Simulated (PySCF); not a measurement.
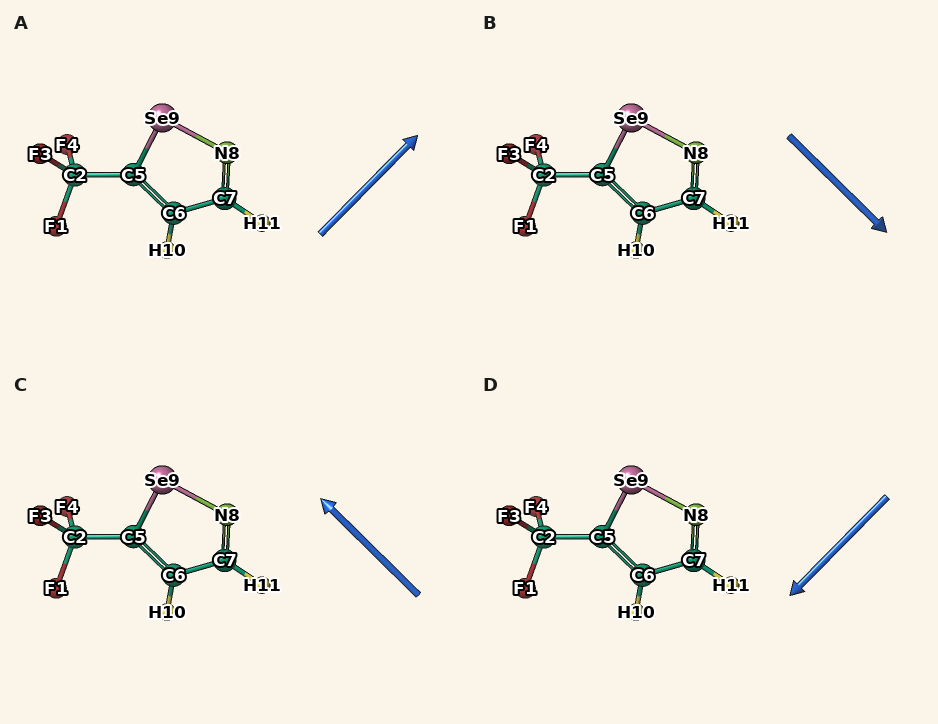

The same molecule four times, each with an arrow. Geometry: an end point of a reaction path computed with GFN2-xTB. Properties computed with PBE0/pcSseg-1, gas phase (PySCF 2.14.0).

### Which arrow points along the dipole moment, from the negative to the positive end?

B. The dipole moment is 1.21 D; it points from the side of F3 to the side of H11 (the outermost atoms at the two ends).

Cost: the PBE0/pcSseg-1 NMR shielding run behind this (11 atoms in its input) took 25 s of wall time on one thread of Arm Neoverse V2, with a peak memory of 0.85 GiB. The host was shared with other jobs.
